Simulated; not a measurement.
Molecular dynamics of Si2NH9O (part 1 of 5)

The run: molecular dynamics of Si2NH9O. Method and program: UKS B3LYP-D4/6-31G*.

It belongs to a series of runs on one base structure; here: dynamics from the highest image of the converged band.

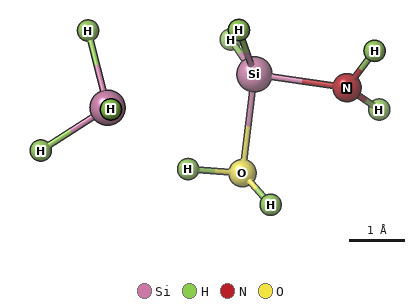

Fig. 1: The structure as given in the input (ball-and-stick view, seen at a tilt).

The input
```yaml
crystal:
  periodic: [false, false, false]
  atoms:
    - { symbol: Si, position_ang: [-0.576309, 0.631408, 0.15443] }
    - { symbol: Si, position_ang: [0.341059, -2.119827, 0.223838] }
    - { symbol: H, position_ang: [-1.911969, 0.270519, -0.362143] }
    - { symbol: H, position_ang: [-0.37832, 0.264215, 1.578945] }
    - { symbol: "N", position_ang: [-0.17574, 2.320963, 0.242684] }
    - { symbol: H, position_ang: [0.577994, -0.569983, -1.182565] }
    - { symbol: O, position_ang: [0.41074, 0.454473, -1.46709] }
    - { symbol: H, position_ang: [1.377139, -2.15271, 1.310631] }
    - { symbol: H, position_ang: [-0.94288, -2.465516, 0.922689] }
    - { symbol: H, position_ang: [0.638727, -3.321079, -0.631688] }
    - { symbol: H, position_ang: [-0.336822, 2.96053, -0.526546] }
    - { symbol: H, position_ang: [-0.283602, 2.788577, 1.134172] }
    - { symbol: H, position_ang: [1.259985, 0.938429, -1.397254] }
magnetization:
  spin_polarized: true
basis:
  gaussian: { orbitals: "6-31G*" }
hamiltonian:
  xc: b3lyp
  dispersion: d4
md:
  timestep: 0.5
  n_steps: 196
  ensemble: nve
  temperature: 300.0
  initial_velocities: maxwell_boltzmann
  seed: 5488
```

Run on 2 threads of Arm Neoverse V1, 24 GiB of memory available, shared host.

Launch command:
```bash
dft run input.yaml --threads 2 --pin off --max-ram 3072MiB --backend cpu --events-out ev --progress --plain --runs-dir out
```

Output
```
Engine: dft, aarch64-unknown-linux-gnu
Functional definition: B3LYP
  parameter a0 = 0.2
  parameter ax = 0.72
  parameter ac = 0.81
  exchange = (1 - a0 - ax)*slater_x + ax*b88_x + a0*exact_x
  correlation = (1 - ac)*vwn_rpa_c + ac*lyp_c
956 factors; integrals over basis functions are off by at most 6.6e-4 eV
mean field evaluation 1: about -19429.5934 eV, gradient 4.6e1 eV
mean field evaluation 2: about -19417.9648 eV, gradient 6.8e1 eV
mean field evaluation 4: about -19437.4938 eV, gradient 1.6e0 eV
mean field evaluation 8: about -19437.5301 eV, gradient 1.9e-1 eV
mean field evaluation 16: about -19437.5302 eV, gradient 1.8e-5 eV
mean field -19437.53023521 eV, -714.3160609127 hartree, gradient 1.8e-5 eV, S^2 0.000000; 0 other end points of the search recorded, 0 dependent functions left out
the calculation of the forces begins
reference -19437.53050965 eV, -714.3160709981 hartree; 26, 26 occupied and 60, 60 virtual orbitals, 956 factors
md step     0: t =     0.00 fs  T =   300.0 K  F+E_penalty+E_count = -19437.96219190 eV  E_kin = 0.426558 eV  conserved = -19437.53563390 eV  (29 SCF iters)
these checks for a lower state are left out or cut short: starts, cluster_reference, orbital_swaps, neighbouring_geometries, increment
956 factors; integrals over basis functions are off by at most 6.6e-4 eV
mean field -19437.51781855 eV, -714.3156046089 hartree, gradient 6.0e-5 eV, S^2 0.000000; 0 other end points of the search recorded, 0 dependent functions left out
the calculation of the forces begins
reference -19437.51809300 eV, -714.3156146946 hartree; 26, 26 occupied and 60, 60 virtual orbitals, 956 factors
md step     1: t =     0.50 fs  T =   291.3 K  F+E_penalty+E_count = -19437.94954926 eV  E_kin = 0.414214 eV  conserved = -19437.53533537 eV  (28 SCF iters, 3 dispersion substeps)
[... from here on the SCF iterations and repeated set-up lines of each step are left out, up to the last step ...]
md step     2: t =     1.00 fs  T =   268.0 K  F+E_penalty+E_count = -19437.91575831 eV  E_kin = 0.380999 eV  conserved = -19437.53475938 eV  (28 SCF iters, 3 dispersion substeps)
md step     3: t =     1.50 fs  T =   236.0 K  F+E_penalty+E_count = -19437.86968319 eV  E_kin = 0.335576 eV  conserved = -19437.53410757 eV  (28 SCF iters, 3 dispersion substeps)
md step     4: t =     2.00 fs  T =   202.6 K  F+E_penalty+E_count = -19437.82159942 eV  E_kin = 0.288067 eV  conserved = -19437.53353205 eV  (28 SCF iters, 3 dispersion substeps)
md step     5: t =     2.50 fs  T =   174.1 K  F+E_penalty+E_count = -19437.78067111 eV  E_kin = 0.247533 eV  conserved = -19437.53313830 eV  (26 SCF iters, 3 dispersion substeps)
md step     6: t =     3.00 fs  T =   154.9 K  F+E_penalty+E_count = -19437.75317639 eV  E_kin = 0.220181 eV  conserved = -19437.53299583 eV  (26 SCF iters, 3 dispersion substeps)
md step     7: t =     3.50 fs  T =   146.5 K  F+E_penalty+E_count = -19437.74138388 eV  E_kin = 0.208252 eV  conserved = -19437.53313162 eV  (25 SCF iters, 3 dispersion substeps)
md step     8: t =     4.00 fs  T =   147.5 K  F+E_penalty+E_count = -19437.74317603 eV  E_kin = 0.209665 eV  conserved = -19437.53351066 eV  (28 SCF iters, 3 dispersion substeps)
md step     9: t =     4.50 fs  T =   153.8 K  F+E_penalty+E_count = -19437.75271678 eV  E_kin = 0.218706 eV  conserved = -19437.53401098 eV  (28 SCF iters, 3 dispersion substeps)
md step    10: t =     5.00 fs  T =   160.4 K  F+E_penalty+E_count = -19437.76246658 eV  E_kin = 0.228040 eV  conserved = -19437.53442684 eV  (28 SCF iters, 3 dispersion substeps)
md step    11: t =     5.50 fs  T =   163.1 K  F+E_penalty+E_count = -19437.76639418 eV  E_kin = 0.231857 eV  conserved = -19437.53453686 eV  (28 SCF iters, 3 dispersion substeps)
md step    12: t =     6.00 fs  T =   161.0 K  F+E_penalty+E_count = -19437.76324060 eV  E_kin = 0.228986 eV  conserved = -19437.53425435 eV  (28 SCF iters, 3 dispersion substeps)
md step    13: t =     6.50 fs  T =   157.4 K  F+E_penalty+E_count = -19437.75758543 eV  E_kin = 0.223817 eV  conserved = -19437.53376882 eV  (28 SCF iters, 3 dispersion substeps)
md step    14: t =     7.00 fs  T =   157.1 K  F+E_penalty+E_count = -19437.75679410 eV  E_kin = 0.223308 eV  conserved = -19437.53348620 eV  (25 SCF iters, 3 dispersion substeps)
md step    15: t =     7.50 fs  T =   162.7 K  F+E_penalty+E_count = -19437.76499124 eV  E_kin = 0.231296 eV  conserved = -19437.53369494 eV  (26 SCF iters, 3 dispersion substeps)
md step    16: t =     8.00 fs  T =   172.0 K  F+E_penalty+E_count = -19437.77890139 eV  E_kin = 0.244625 eV  conserved = -19437.53427610 eV  (28 SCF iters, 3 dispersion substeps)
md step    17: t =     8.50 fs  T =   179.2 K  F+E_penalty+E_count = -19437.78958654 eV  E_kin = 0.254769 eV  conserved = -19437.53481762 eV  (28 SCF iters, 3 dispersion substeps)
md step    18: t =     9.00 fs  T =   178.3 K  F+E_penalty+E_count = -19437.78850737 eV  E_kin = 0.253526 eV  conserved = -19437.53498097 eV  (28 SCF iters, 3 dispersion substeps)
md step    19: t =     9.50 fs  T =   167.4 K  F+E_penalty+E_count = -19437.77270406 eV  E_kin = 0.237995 eV  conserved = -19437.53470928 eV  (28 SCF iters, 3 dispersion substeps)
md step    20: t =    10.00 fs  T =   148.9 K  F+E_penalty+E_count = -19437.74591542 eV  E_kin = 0.211751 eV  conserved = -19437.53416399 eV  (28 SCF iters, 3 dispersion substeps)
md step    21: t =    10.50 fs  T =   128.5 K  F+E_penalty+E_count = -19437.71630499 eV  E_kin = 0.182736 eV  conserved = -19437.53356892 eV  (30 SCF iters, 3 dispersion substeps)
md step    22: t =    11.00 fs  T =   112.5 K  F+E_penalty+E_count = -19437.69303210 eV  E_kin = 0.159924 eV  conserved = -19437.53310802 eV  (27 SCF iters, 3 dispersion substeps)
md step    23: t =    11.50 fs  T =   105.8 K  F+E_penalty+E_count = -19437.68330701 eV  E_kin = 0.150415 eV  conserved = -19437.53289208 eV  (27 SCF iters, 3 dispersion substeps)
md step    24: t =    12.00 fs  T =   110.8 K  F+E_penalty+E_count = -19437.69054515 eV  E_kin = 0.157582 eV  conserved = -19437.53296293 eV  (26 SCF iters, 3 dispersion substeps)
md step    25: t =    12.50 fs  T =   126.8 K  F+E_penalty+E_count = -19437.71363319 eV  E_kin = 0.180327 eV  conserved = -19437.53330626 eV  (26 SCF iters, 3 dispersion substeps)
md step    26: t =    13.00 fs  T =   150.0 K  F+E_penalty+E_count = -19437.74715400 eV  E_kin = 0.213298 eV  conserved = -19437.53385623 eV  (27 SCF iters, 3 dispersion substeps)
md step    27: t =    13.50 fs  T =   174.4 K  F+E_penalty+E_count = -19437.78249749 eV  E_kin = 0.248008 eV  conserved = -19437.53448955 eV  (28 SCF iters, 3 dispersion substeps)
md step    28: t =    14.00 fs  T =   193.3 K  F+E_penalty+E_count = -19437.80992245 eV  E_kin = 0.274905 eV  conserved = -19437.53501772 eV  (28 SCF iters, 3 dispersion substeps)
md step    29: t =    14.50 fs  T =   201.4 K  F+E_penalty+E_count = -19437.82160064 eV  E_kin = 0.286387 eV  conserved = -19437.53521318 eV  (28 SCF iters, 3 dispersion substeps)
md step    30: t =    15.00 fs  T =   197.1 K  F+E_penalty+E_count = -19437.81510460 eV  E_kin = 0.280189 eV  conserved = -19437.53491512 eV  (28 SCF iters, 3 dispersion substeps)
md step    31: t =    15.50 fs  T =   183.8 K  F+E_penalty+E_count = -19437.79561233 eV  E_kin = 0.261403 eV  conserved = -19437.53420895 eV  (28 SCF iters, 3 dispersion substeps)
md step    32: t =    16.00 fs  T =   169.4 K  F+E_penalty+E_count = -19437.77429359 eV  E_kin = 0.240798 eV  conserved = -19437.53349542 eV  (27 SCF iters, 3 dispersion substeps)
md step    33: t =    16.50 fs  T =   161.0 K  F+E_penalty+E_count = -19437.76216538 eV  E_kin = 0.228922 eV  conserved = -19437.53324302 eV  (26 SCF iters, 3 dispersion substeps)
md step    34: t =    17.00 fs  T =   161.5 K  F+E_penalty+E_count = -19437.76321090 eV  E_kin = 0.229646 eV  conserved = -19437.53356530 eV  (26 SCF iters, 3 dispersion substeps)
md step    35: t =    17.50 fs  T =   167.8 K  F+E_penalty+E_count = -19437.77270562 eV  E_kin = 0.238582 eV  conserved = -19437.53412387 eV  (28 SCF iters, 3 dispersion substeps)
md step    36: t =    18.00 fs  T =   174.1 K  F+E_penalty+E_count = -19437.78209210 eV  E_kin = 0.247608 eV  conserved = -19437.53448393 eV  (28 SCF iters, 3 dispersion substeps)
md step    37: t =    18.50 fs  T =   176.5 K  F+E_penalty+E_count = -19437.78547110 eV  E_kin = 0.251005 eV  conserved = -19437.53446564 eV  (29 SCF iters, 3 dispersion substeps)
md step    38: t =    19.00 fs  T =   174.7 K  F+E_penalty+E_count = -19437.78256253 eV  E_kin = 0.248391 eV  conserved = -19437.53417173 eV  (29 SCF iters, 3 dispersion substeps)
md step    39: t =    19.50 fs  T =   171.4 K  F+E_penalty+E_count = -19437.77745070 eV  E_kin = 0.243639 eV  conserved = -19437.53381141 eV  (29 SCF iters, 3 dispersion substeps)
md step    40: t =    20.00 fs  T =   170.2 K  F+E_penalty+E_count = -19437.77550047 eV  E_kin = 0.241946 eV  conserved = -19437.53355478 eV  (29 SCF iters, 3 dispersion substeps)
md step    41: t =    20.50 fs  T =   173.8 K  F+E_penalty+E_count = -19437.78067159 eV  E_kin = 0.247186 eV  conserved = -19437.53348592 eV  (26 SCF iters, 3 dispersion substeps)
md step    42: t =    21.00 fs  T =   183.2 K  F+E_penalty+E_count = -19437.79407531 eV  E_kin = 0.260457 eV  conserved = -19437.53361843 eV  (27 SCF iters, 3 dispersion substeps)
md step    43: t =    21.50 fs  T =   196.7 K  F+E_penalty+E_count = -19437.81364660 eV  E_kin = 0.279722 eV  conserved = -19437.53392447 eV  (29 SCF iters, 3 dispersion substeps)
md step    44: t =    22.00 fs  T =   211.1 K  F+E_penalty+E_count = -19437.83454247 eV  E_kin = 0.300193 eV  conserved = -19437.53434995 eV  (27 SCF iters, 3 dispersion substeps)
md step    45: t =    22.50 fs  T =   221.7 K  F+E_penalty+E_count = -19437.85004550 eV  E_kin = 0.315237 eV  conserved = -19437.53480889 eV  (29 SCF iters, 3 dispersion substeps)
md step    46: t =    23.00 fs  T =   223.6 K  F+E_penalty+E_count = -19437.85303467 eV  E_kin = 0.317868 eV  conserved = -19437.53516631 eV  (29 SCF iters, 3 dispersion substeps)
md step    47: t =    23.50 fs  T =   213.1 K  F+E_penalty+E_count = -19437.83820472 eV  E_kin = 0.302962 eV  conserved = -19437.53524284 eV  (30 SCF iters, 3 dispersion substeps)
md step    48: t =    24.00 fs  T =   189.9 K  F+E_penalty+E_count = -19437.80485383 eV  E_kin = 0.269969 eV  conserved = -19437.53488506 eV  (29 SCF iters, 3 dispersion substeps)
md step    49: t =    24.50 fs  T =   158.2 K  F+E_penalty+E_count = -19437.75907179 eV  E_kin = 0.224960 eV  conserved = -19437.53411144 eV  (28 SCF iters, 3 dispersion substeps)
md step    50: t =    25.00 fs  T =   126.5 K  F+E_penalty+E_count = -19437.71315813 eV  E_kin = 0.179929 eV  conserved = -19437.53322868 eV  (28 SCF iters, 3 dispersion substeps)
md step    51: t =    25.50 fs  T =   104.2 K  F+E_penalty+E_count = -19437.68080784 eV  E_kin = 0.148101 eV  conserved = -19437.53270723 eV  (26 SCF iters, 3 dispersion substeps)
md step    52: t =    26.00 fs  T =    96.6 K  F+E_penalty+E_count = -19437.67011176 eV  E_kin = 0.137301 eV  conserved = -19437.53281053 eV  (25 SCF iters, 3 dispersion substeps)
md step    53: t =    26.50 fs  T =   102.9 K  F+E_penalty+E_count = -19437.67968132 eV  E_kin = 0.146321 eV  conserved = -19437.53335994 eV  (27 SCF iters, 3 dispersion substeps)
md step    54: t =    27.00 fs  T =   117.6 K  F+E_penalty+E_count = -19437.70118678 eV  E_kin = 0.167257 eV  conserved = -19437.53392944 eV  (28 SCF iters, 3 dispersion substeps)
md step    55: t =    27.50 fs  T =   134.6 K  F+E_penalty+E_count = -19437.72562821 eV  E_kin = 0.191410 eV  conserved = -19437.53421815 eV  (28 SCF iters, 3 dispersion substeps)
md step    56: t =    28.00 fs  T =   150.4 K  F+E_penalty+E_count = -19437.74800641 eV  E_kin = 0.213803 eV  conserved = -19437.53420383 eV  (28 SCF iters, 3 dispersion substeps)
md step    57: t =    28.50 fs  T =   164.5 K  F+E_penalty+E_count = -19437.76795648 eV  E_kin = 0.233920 eV  conserved = -19437.53403669 eV  (29 SCF iters, 3 dispersion substeps)
md step    58: t =    29.00 fs  T =   178.5 K  F+E_penalty+E_count = -19437.78766015 eV  E_kin = 0.253782 eV  conserved = -19437.53387836 eV  (30 SCF iters, 3 dispersion substeps)
md step    59: t =    29.50 fs  T =   193.8 K  F+E_penalty+E_count = -19437.80938455 eV  E_kin = 0.275564 eV  conserved = -19437.53382061 eV  (26 SCF iters, 3 dispersion substeps)
md step    60: t =    30.00 fs  T =   211.0 K  F+E_penalty+E_count = -19437.83396855 eV  E_kin = 0.300081 eV  conserved = -19437.53388747 eV  (27 SCF iters, 3 dispersion substeps)
md step    61: t =    30.50 fs  T =   229.5 K  F+E_penalty+E_count = -19437.86034628 eV  E_kin = 0.326279 eV  conserved = -19437.53406732 eV  (25 SCF iters, 3 dispersion substeps)
md step    62: t =    31.00 fs  T =   247.1 K  F+E_penalty+E_count = -19437.88567855 eV  E_kin = 0.351343 eV  conserved = -19437.53433508 eV  (29 SCF iters, 3 dispersion substeps)
md step    63: t =    31.50 fs  T =   261.0 K  F+E_penalty+E_count = -19437.90579354 eV  E_kin = 0.371151 eV  conserved = -19437.53464270 eV  (29 SCF iters, 3 dispersion substeps)
md step    64: t =    32.00 fs  T =   268.1 K  F+E_penalty+E_count = -19437.91604559 eV  E_kin = 0.381151 eV  conserved = -19437.53489434 eV  (29 SCF iters, 3 dispersion substeps)
md step    65: t =    32.50 fs  T =   265.8 K  F+E_penalty+E_count = -19437.91291749 eV  E_kin = 0.377983 eV  conserved = -19437.53493494 eV  (30 SCF iters, 3 dispersion substeps)
md step    66: t =    33.00 fs  T =   254.5 K  F+E_penalty+E_count = -19437.89640768 eV  E_kin = 0.361798 eV  conserved = -19437.53461014 eV  (28 SCF iters, 3 dispersion substeps)
md step    67: t =    33.50 fs  T =   237.9 K  F+E_penalty+E_count = -19437.87221618 eV  E_kin = 0.338305 eV  conserved = -19437.53391161 eV  (29 SCF iters, 3 dispersion substeps)
md step    68: t =    34.00 fs  T =   223.9 K  F+E_penalty+E_count = -19437.85153159 eV  E_kin = 0.318409 eV  conserved = -19437.53312264 eV  (29 SCF iters, 3 dispersion substeps)
md step    69: t =    34.50 fs  T =   220.7 K  F+E_penalty+E_count = -19437.84652064 eV  E_kin = 0.313788 eV  conserved = -19437.53273245 eV  (27 SCF iters, 3 dispersion substeps)
md step    70: t =    35.00 fs  T =   232.1 K  F+E_penalty+E_count = -19437.86307622 eV  E_kin = 0.330030 eV  conserved = -19437.53304652 eV  (27 SCF iters, 3 dispersion substeps)
md step    71: t =    35.50 fs  T =   255.0 K  F+E_penalty+E_count = -19437.89644760 eV  E_kin = 0.362577 eV  conserved = -19437.53387016 eV  (29 SCF iters, 3 dispersion substeps)
md step    72: t =    36.00 fs  T =   280.9 K  F+E_penalty+E_count = -19437.93413610 eV  E_kin = 0.399468 eV  conserved = -19437.53466812 eV  (28 SCF iters, 3 dispersion substeps)
md step    73: t =    36.50 fs  T =   301.6 K  F+E_penalty+E_count = -19437.96380051 eV  E_kin = 0.428787 eV  conserved = -19437.53501322 eV  (28 SCF iters, 3 dispersion substeps)
md step    74: t =    37.00 fs  T =   312.9 K  F+E_penalty+E_count = -19437.97976440 eV  E_kin = 0.444920 eV  conserved = -19437.53484470 eV  (29 SCF iters, 3 dispersion substeps)
md step    75: t =    37.50 fs  T =   316.3 K  F+E_penalty+E_count = -19437.98417152 eV  E_kin = 0.449772 eV  conserved = -19437.53439907 eV  (29 SCF iters, 3 dispersion substeps)
md step    76: t =    38.00 fs  T =   316.2 K  F+E_penalty+E_count = -19437.98358350 eV  E_kin = 0.449598 eV  conserved = -19437.53398503 eV  (29 SCF iters, 3 dispersion substeps)
md step    77: t =    38.50 fs  T =   316.9 K  F+E_penalty+E_count = -19437.98431301 eV  E_kin = 0.450523 eV  conserved = -19437.53379042 eV  (29 SCF iters, 3 dispersion substeps)
md step    78: t =    39.00 fs  T =   320.4 K  F+E_penalty+E_count = -19437.98944842 eV  E_kin = 0.455625 eV  conserved = -19437.53382386 eV  (29 SCF iters, 3 dispersion substeps)
md step    79: t =    39.50 fs  T =   326.7 K  F+E_penalty+E_count = -19437.99855596 eV  E_kin = 0.464570 eV  conserved = -19437.53398622 eV  (28 SCF iters, 3 dispersion substeps)
md step    80: t =    40.00 fs  T =   334.0 K  F+E_penalty+E_count = -19438.00908178 eV  E_kin = 0.474902 eV  conserved = -19437.53417938 eV  (29 SCF iters, 3 dispersion substeps)
md step    81: t =    40.50 fs  T =   340.1 K  F+E_penalty+E_count = -19438.01790913 eV  E_kin = 0.483565 eV  conserved = -19437.53434412 eV  (29 SCF iters, 3 dispersion substeps)
md step    82: t =    41.00 fs  T =   343.2 K  F+E_penalty+E_count = -19438.02242904 eV  E_kin = 0.488000 eV  conserved = -19437.53442907 eV  (29 SCF iters, 3 dispersion substeps)
md step    83: t =    41.50 fs  T =   342.6 K  F+E_penalty+E_count = -19438.02148826 eV  E_kin = 0.487135 eV  conserved = -19437.53435352 eV  (29 SCF iters, 3 dispersion substeps)
md step    84: t =    42.00 fs  T =   339.4 K  F+E_penalty+E_count = -19438.01660611 eV  E_kin = 0.482554 eV  conserved = -19437.53405162 eV  (29 SCF iters, 3 dispersion substeps)
md step    85: t =    42.50 fs  T =   337.0 K  F+E_penalty+E_count = -19438.01277815 eV  E_kin = 0.479191 eV  conserved = -19437.53358731 eV  (30 SCF iters, 3 dispersion substeps)
md step    86: t =    43.00 fs  T =   340.4 K  F+E_penalty+E_count = -19438.01723828 eV  E_kin = 0.484016 eV  conserved = -19437.53322219 eV  (28 SCF iters, 3 dispersion substeps)
md step    87: t =    43.50 fs  T =   353.2 K  F+E_penalty+E_count = -19438.03542558 eV  E_kin = 0.502157 eV  conserved = -19437.53326854 eV  (29 SCF iters, 3 dispersion substeps)
md step    88: t =    44.00 fs  T =   374.6 K  F+E_penalty+E_count = -19438.06643643 eV  E_kin = 0.532644 eV  conserved = -19437.53379267 eV  (28 SCF iters, 3 dispersion substeps)
md step    89: t =    44.50 fs  T =   399.2 K  F+E_penalty+E_count = -19438.10216910 eV  E_kin = 0.567672 eV  conserved = -19437.53449750 eV  (28 SCF iters, 3 dispersion substeps)
md step    90: t =    45.00 fs  T =   419.7 K  F+E_penalty+E_count = -19438.13174862 eV  E_kin = 0.596797 eV  conserved = -19437.53495142 eV  (27 SCF iters, 3 dispersion substeps)
md step    91: t =    45.50 fs  T =   431.2 K  F+E_penalty+E_count = -19438.14798626 eV  E_kin = 0.613076 eV  conserved = -19437.53491067 eV  (28 SCF iters, 3 dispersion substeps)
md step    92: t =    46.00 fs  T =   433.7 K  F+E_penalty+E_count = -19438.15116199 eV  E_kin = 0.616716 eV  conserved = -19437.53444647 eV  (27 SCF iters, 3 dispersion substeps)
md step    93: t =    46.50 fs  T =   432.0 K  F+E_penalty+E_count = -19438.14810200 eV  E_kin = 0.614255 eV  conserved = -19437.53384688 eV  (29 SCF iters, 3 dispersion substeps)
md step    94: t =    47.00 fs  T =   432.2 K  F+E_penalty+E_count = -19438.14788573 eV  E_kin = 0.614468 eV  conserved = -19437.53341823 eV  (28 SCF iters, 3 dispersion substeps)
md step    95: t =    47.50 fs  T =   438.8 K  F+E_penalty+E_count = -19438.15717737 eV  E_kin = 0.623867 eV  conserved = -19437.53331045 eV  (26 SCF iters, 3 dispersion substeps)
md step    96: t =    48.00 fs  T =   453.2 K  F+E_penalty+E_count = -19438.17782265 eV  E_kin = 0.644347 eV  conserved = -19437.53347577 eV  (27 SCF iters, 3 dispersion substeps)
md step    97: t =    48.50 fs  T =   473.8 K  F+E_penalty+E_count = -19438.20740798 eV  E_kin = 0.673643 eV  conserved = -19437.53376502 eV  (28 SCF iters, 3 dispersion substeps)
md step    98: t =    49.00 fs  T =   497.5 K  F+E_penalty+E_count = -19438.24145058 eV  E_kin = 0.707400 eV  conserved = -19437.53405079 eV  (27 SCF iters, 3 dispersion substeps)
md step    99: t =    49.50 fs  T =   521.3 K  F+E_penalty+E_count = -19438.27542398 eV  E_kin = 0.741154 eV  conserved = -19437.53427027 eV  (27 SCF iters, 3 dispersion substeps)
md step   100: t =    50.00 fs  T =   542.6 K  F+E_penalty+E_count = -19438.30591050 eV  E_kin = 0.771525 eV  conserved = -19437.53438502 eV  (27 SCF iters, 3 dispersion substeps)
md step   101: t =    50.50 fs  T =   560.5 K  F+E_penalty+E_count = -19438.33133540 eV  E_kin = 0.796994 eV  conserved = -19437.53434147 eV  (27 SCF iters, 3 dispersion substeps)
md step   102: t =    51.00 fs  T =   575.8 K  F+E_penalty+E_count = -19438.35276940 eV  E_kin = 0.818666 eV  conserved = -19437.53410387 eV  (27 SCF iters, 3 dispersion substeps)
```
